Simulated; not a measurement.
# HgI$_{2}$: single-point calculation

The run: single-point calculation of HgI$_{2}$ (3 atoms in the cell). Method and program: density functional or hybrid calculation with the settings of its input, plane waves.

The structure was built on a prototype by a generator. The geometry comes from this level: r2SCAN.

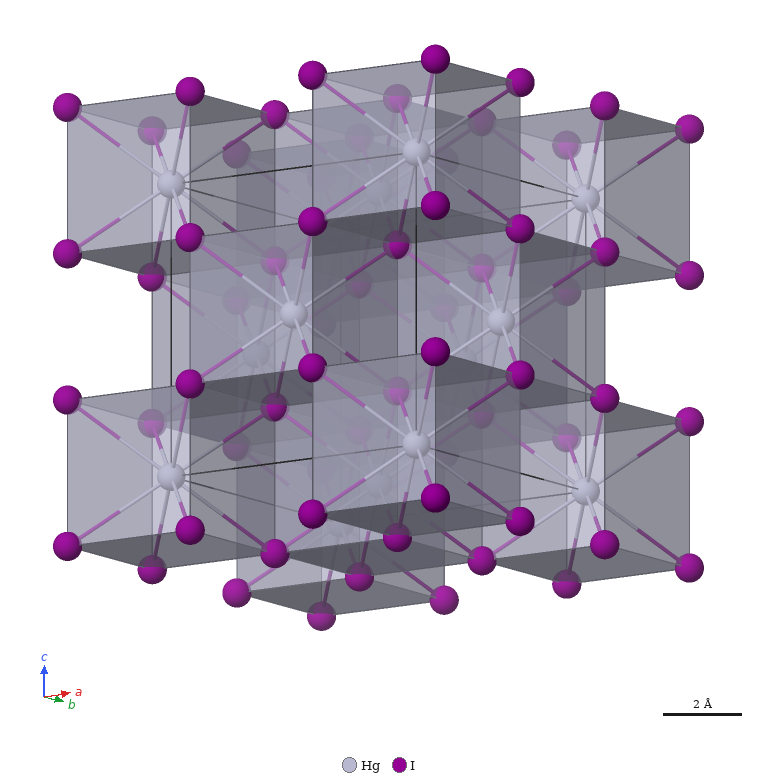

The structure (polyhedral view of the cell 4 times as large as that of the calculation, set on its symmetry axes, seen at an oblique angle; polyhedra are completed across the faces of the cell).

Input:
```yaml
crystal:
  lattice:
    - [0.0, 3.8393698278, 3.8393698278]
    - [3.8393698278, 0.0, 3.8393698278]
    - [3.8393698278, 3.8393698278, 0.0]
  atoms:
    - { symbol: Hg, position: [0.0, 0.0, 0.0] }
    - { symbol: I, position: [0.25, 0.25, 0.25] }
    - { symbol: I, position: [0.75, 0.75, 0.75] }
kpoints:
  mp_grid: { grid: [4, 4, 4] }
hamiltonian:
  xc: { exchange: pbe, correlation: pbe, exx: { coeff: -0.2 } }
scf:
  occupations: { method: fermi_dirac, width: 0.02 }
  n_extra_bands: 4
output:
  forces: true
  stress: true
  eigenvalues: true
```

Hardware: 4 CPU threads, shared host.

Launched with:
```bash
dft run input.yaml --threads 4 --pin off --max-ram 3686MiB --backend cpu --events-out ev --progress --plain --runs-dir out
```

What the program printed:
```
Error: invalid value for `hamiltonian.xc.exx.coeff`: must be finite and in (0, 1]; got -0.2
```

What the run reported:

```tsv
quantity	value
outcome	refused by the program
space group (tolerance 0.01 Å)	Fm-3m (225)
```

Diagnosis:

Some settings of this run were drawn to be unusual or wrong. The program refused the input: “invalid value for `hamiltonian.xc.exx.coeff`: must be finite and in (0, 1]; got -0.2”

Timing: the run behind this (3 atoms in its input) lasted 0.04 s of wall time on 4 threads (processor not recorded). The program was a development build.
